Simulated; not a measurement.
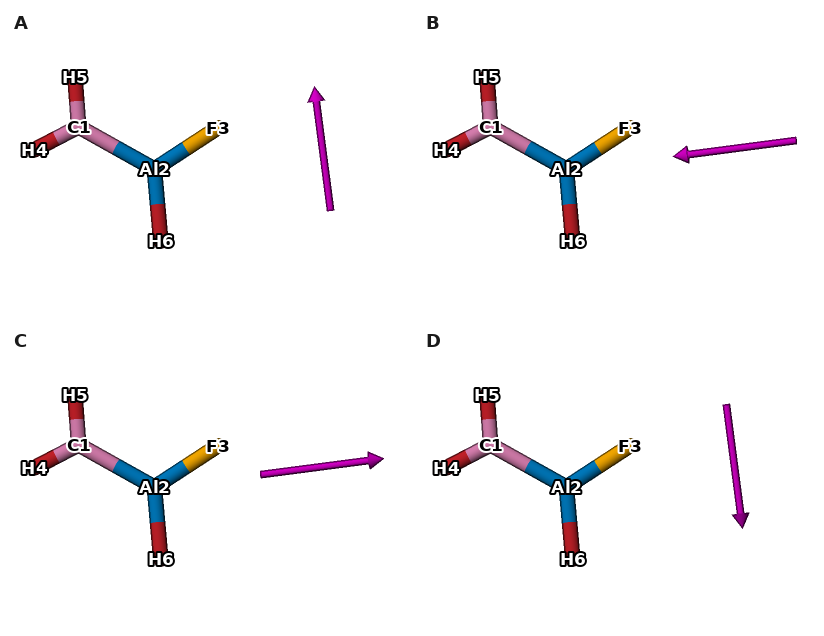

The same molecule four times, each with an arrow. The species is neutral and a spin doublet. Computed geometry: PBE0-D4/def2-TZVP optimisation. No frequency run is at hand to confirm it as a minimum. Level of theory: UKS PBE0-D4/def2-TZVP.

> Which arrow points along the dipole moment, from the negative to the positive end?

B. The dipole moment is 1.92 D; it points from the side of F3 to the side of H4 (the outermost atoms at the two ends).

Cost: the PBE0-D4/def2-TZVP relaxation behind this (6 atoms in its input) took 21 s (wall time) on 2 threads of Arm Neoverse V2. The host was shared, and the program was a development build.
